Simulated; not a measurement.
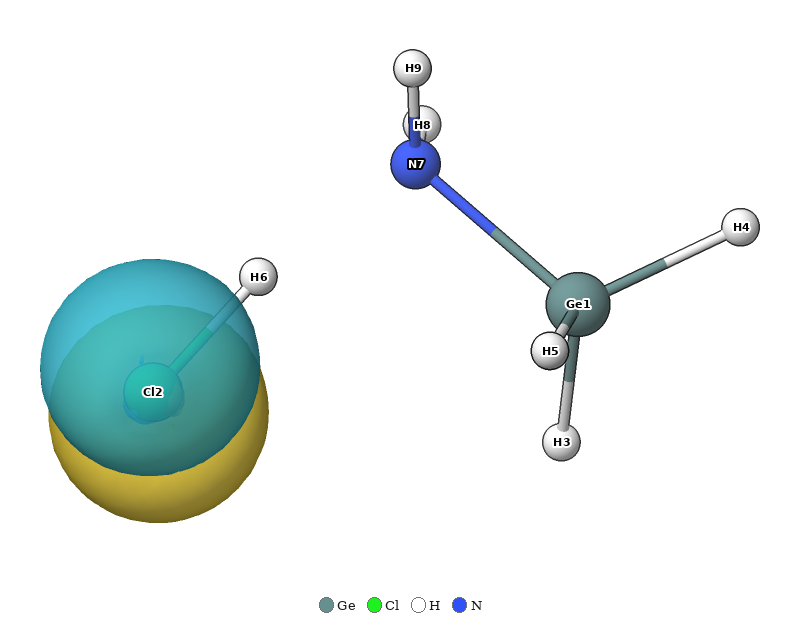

Figure. GeH₅N···HCl. The HOMO at ±0.2 Å⁻³ᐟ² (yellow and cyan are the two phases), seen at a tilt.

Method: UKS BLYP-D4/def2-SVP.

| atom | x (Å) | y (Å) | z (Å) |
| --- | --- | --- | --- |
| Ge | -0.7055 | 0.8540 | -0.2731 |
| Cl | 1.5440 | -1.8952 | -1.4520 |
| H | -1.6319 | -0.0388 | -1.1300 |
| H | -1.5480 | 1.8549 | 0.5759 |
| H | 0.3448 | 1.6159 | -1.1135 |
| H | 1.0571 | -1.2904 | -0.3211 |
| N | 0.2850 | -0.3382 | 0.8336 |
| H | -0.3141 | -0.9077 | 1.4477 |
| H | 0.9686 | 0.1457 | 1.4325 |

### Where does this orbital lie, and at what energy?

It lies mainly on Cl2 (about 95 %); largely a lone pair of Cl2. Its energy is −5.81 eV.

The BLYP-D4/def2-SVP relaxation behind this (9 atoms in its input) took 41 s of wall time on 2 threads of Arm Neoverse V1, with a peak memory of 0.16 GiB. The host was shared with other jobs. The program was a development build.
